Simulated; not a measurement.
CH5FSSi2: several calculations on one system

Part 1: Relaxation

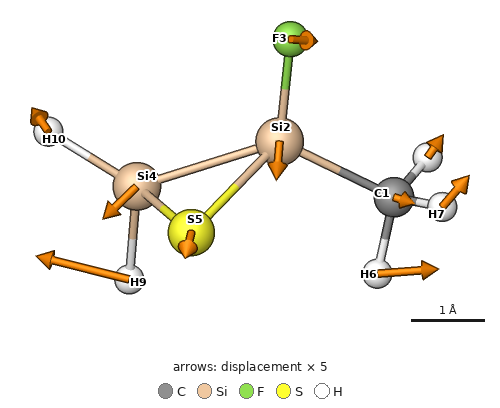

This is a relaxation of CH₅FSSi₂. The starting structure is drawn; orange arrows show the displacements, 5 times their true length. The two geometries are superimposed by the best rigid fit.

A ball-and-stick model, seen at a tilt.

The run was meant to prepare an end point of a later path (torsion) calculation, from a guessed geometry; whether the relaxed structure still is that end point isn't judged here.

The calculation used an electronic-structure code, RKS PBE0-D4/def2-SVP.

Input
```yaml
crystal:
  periodic: [false, false, false]
  atoms:
    - { symbol: C, position_ang: [0.2827, -1.0881, 1.2905] }
    - { symbol: Si, position_ang: [0.667, -0.047, -0.1599] }
    - { symbol: F, position_ang: [2.1503, -0.1407, -0.6511] }
    - { symbol: Si, position_ang: [-0.7855, 0.8607, -1.4792] }
    - { symbol: S, position_ang: [0.0924, 1.9891, 0.0645] }
    - { symbol: H, position_ang: [-0.8004, -0.873, 1.6022] }
    - { symbol: H, position_ang: [0.8996, -0.8171, 2.1436] }
    - { symbol: H, position_ang: [0.3822, -2.0965, 1.0687] }
    - { symbol: H, position_ang: [-2.2994, 0.7157, -1.1067] }
    - { symbol: H, position_ang: [-0.5058, 1.4457, -2.7696] }
basis:
  gaussian: { orbitals: def2-SVP }
hamiltonian:
  xc: pbe0
  dispersion: d4
relax:
  f_tol: 0.015
  max_steps: 40
```

Launched with:
```bash
dft run input.yaml --threads 2 --pin off --max-ram 3072MiB --backend cpu --events-out ev --progress --plain --runs-dir out
```

Q: Describe the change and its energy.

A: After 8 geometry steps the energy has fallen by 0.487 eV. The largest force component goes from 2.7 to 0.0045 eV/Å. The atom that moves furthest after the best rigid fit is H9 (0.27 Å). By element the largest moves are H 0.27 Å, Si 0.13 Å, S 0.11 Å, F 0.11 Å, C 0.06 Å. Some distances before and after: Si4–S5 2.104 → 2.193 Å, Si2–Si4 2.162 → 2.246 Å, Si4–H9 1.566 → 1.491 Å, C1–H8 1.037 → 1.100 Å. Among the angles between lasting bonds that change: S5–Si4–H9 106.2° → 114.3°, C1–Si2–F3 114.5° → 107.8°, Si2–Si4–H9 117.7° → 123.9°. Cost: 50 s on 2 threads of Arm Neoverse N1, with other jobs on the host, peak memory 0.24 GiB.

Part 2: Relaxation

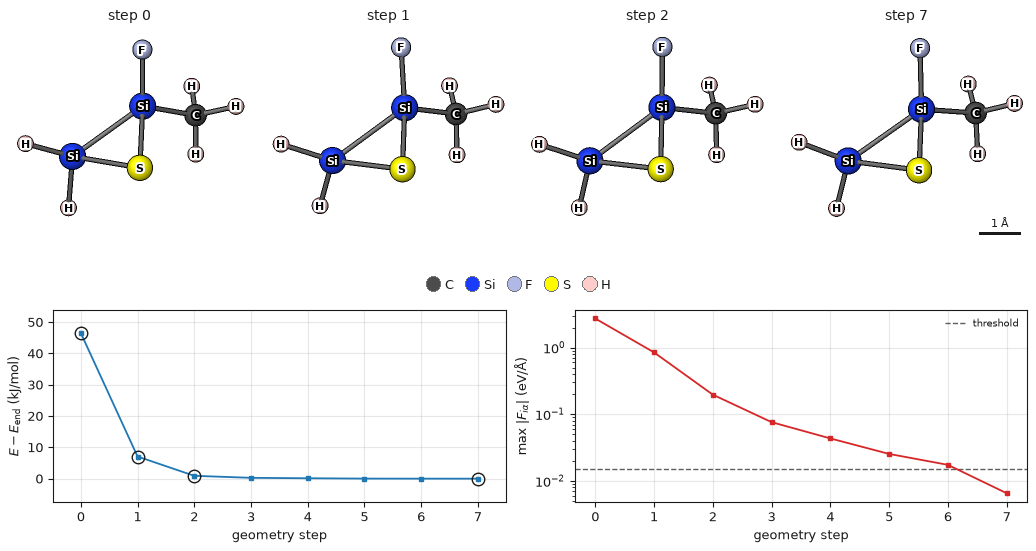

Frames of a relaxation of CH₅FSSi₂, marked on the history of the run. Style: ball-and-stick. Shown from a free direction.

The run was meant to prepare an end point of a later path (torsion) calculation, from a guessed geometry; whether the relaxed structure still is that end point isn't judged here.

Computed with RKS PBE0-D4/def2-SVP.

The input:
```yaml
crystal:
  periodic: [false, false, false]
  atoms:
    - { symbol: C, position_ang: [0.2827, -1.0881, 1.2905] }
    - { symbol: Si, position_ang: [0.667, -0.047, -0.1599] }
    - { symbol: F, position_ang: [0.4371, 1.48534, 0.06214] }
    - { symbol: Si, position_ang: [1.81786, -0.66321, -1.88328] }
    - { symbol: S, position_ang: [-0.28494, -0.68261, -1.95323] }
    - { symbol: H, position_ang: [-0.8004, -0.873, 1.6022] }
    - { symbol: H, position_ang: [0.8996, -0.8171, 2.1436] }
    - { symbol: H, position_ang: [0.3822, -2.0965, 1.0687] }
    - { symbol: H, position_ang: [2.27061, -2.16014, -1.96011] }
    - { symbol: H, position_ang: [2.36004, 0.21333, -2.89486] }
basis:
  gaussian: { orbitals: def2-SVP }
hamiltonian:
  xc: pbe0
  dispersion: d4
relax:
  f_tol: 0.015
  max_steps: 40
```

Launched with:
```bash
dft run input.yaml --threads 2 --pin off --max-ram 3072MiB --backend cpu --events-out ev --progress --plain --runs-dir out
```

What happens along the run?

The energy falls by 46.5 kJ/mol in 7 geometry steps. The largest force component goes from 2.7 to 0.0066 eV/Å. H9 moves most after the best rigid fit: 0.23 Å. Largest moves by element: H 0.23 Å, Si 0.12 Å, S 0.10 Å, C 0.09 Å, F 0.09 Å. Near-neighbour distances that change, for instance: Si4–S5 2.104 → 2.194 Å, Si2–Si4 2.162 → 2.246 Å, Si4–H9 1.566 → 1.491 Å, Si2–F3 1.565 → 1.628 Å. Bond angles that change, for instance: S5–Si4–H9 106.2° → 114.2°, C1–Si2–F3 114.5° → 107.9°, Si2–Si4–H9 117.7° → 123.9°. From step 0 to 1: H9 moves most (0.19 Å), energy −39.4 kJ/mol. From step 1 to 2: H9 moves most (0.06 Å), energy −6.16 kJ/mol. From step 2 to 7: H atoms move most (0.07 Å), energy −0.92 kJ/mol.

```
step  E − E(0), kJ/mol  largest force component, eV/Å
   0              0.00                         2.7311
   1            -39.43                         0.8478
   2            -45.60                         0.1970
   3            -46.24                         0.0763
   4            -46.38                         0.0435
   5            -46.49                         0.0255
   6            -46.51                         0.0175
   7            -46.51                         0.0066
```

Part 3: Path

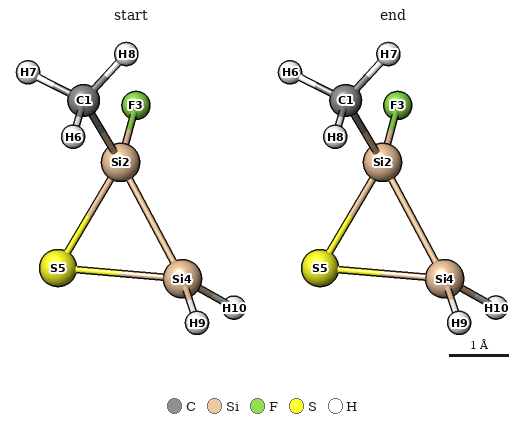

The two relaxed end points of a path for CH₅FSSi₂. The picture is a ball-and-stick view, seen from a free direction.

Method: RKS PBE0-D4/def2-SVP.

Input file:
```yaml
crystal:
  periodic: [false, false, false]
  atoms:
    - { symbol: C, position_ang: [0.299899, -1.100765, 1.352168] }
    - { symbol: Si, position_ang: [0.60448, 0.022017, -0.091956] }
    - { symbol: F, position_ang: [2.122517, -0.242267, -0.617765] }
    - { symbol: Si, position_ang: [-0.881887, 0.952469, -1.495159] }
    - { symbol: S, position_ang: [0.081814, 2.082357, 0.118867] }
    - { symbol: H, position_ang: [-0.722238, -0.961494, 1.731923] }
    - { symbol: H, position_ang: [1.011586, -0.867455, 2.15949] }
    - { symbol: H, position_ang: [0.437403, -2.153138, 1.061717] }
    - { symbol: H, position_ang: [-2.359495, 0.815499, -1.350574] }
    - { symbol: H, position_ang: [-0.510979, 1.401578, -2.865711] }
basis:
  gaussian: { orbitals: def2-SVP }
hamiltonian:
  xc: pbe0
  dispersion: d4
neb:
  order_check: false
  images: 7
  f_tol: 0.05
  max_iterations: 52
  initial_path: idpp
  final_atoms:
    - { symbol: C, position_ang: [0.31210856, -1.09630633, 1.35327571] }
    - { symbol: Si, position_ang: [0.59844219, 0.12503241, -0.01288923] }
    - { symbol: F, position_ang: [2.1927109, 0.14116237, -0.342309] }
    - { symbol: Si, position_ang: [-0.83887612, 0.85604345, -1.57629474] }
    - { symbol: S, position_ang: [-0.29036846, 2.05790899, 0.17497255] }
    - { symbol: H, position_ang: [0.86709566, -0.78479236, 2.25194299] }
    - { symbol: H, position_ang: [0.66102881, -2.09749732, 1.05890185] }
    - { symbol: H, position_ang: [-0.75827027, -1.14488835, 1.5990037] }
    - { symbol: H, position_ang: [-2.27839525, 0.47114227, -1.62720598] }
    - { symbol: H, position_ang: [-0.38237602, 1.42099588, -2.87639783] }
```

Launched with:
```bash
dft run input.yaml --threads 2 --pin off --max-ram 3072MiB --backend cpu --events-out ev --progress --plain --runs-dir out
```

### What barrier does the band find between them, and by what path?

The two ends have the same energy, and the highest point, image 4, lies 1.15 kcal/mol above the start. The motion is a rotation about the C1–Si2 bond by about 120°. No bond forms or breaks between the ends. The band converged in 3 iterations. The largest component of the band force went from 0.3 to 0.033 eV/Å. The climbing image converged on the top of the path. Its vibrational analysis gives one imaginary mode (139i cm⁻¹), as a transition state must have.

Energies of the converged images:

| image | path (Å) | E (kcal/mol) |
| --- | --- | --- |
| 0 | 0.00 | 0.00 |
| 1 | 0.43 | 0.17 |
| 2 | 0.85 | 0.57 |
| 3 | 1.28 | 0.98 |
| 4 | 1.70 | 1.15 |
| 5 | 2.12 | 0.99 |
| 6 | 2.55 | 0.58 |
| 7 | 2.97 | 0.17 |
| 8 | 3.40 | 0.00 |

The geometry at the top of the path:

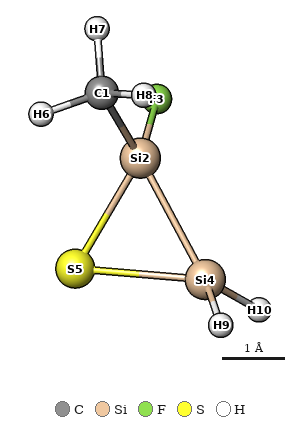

The run took 2.2 min on 2 threads of Arm Neoverse N1, on a shared host, peak memory 0.24 GiB.
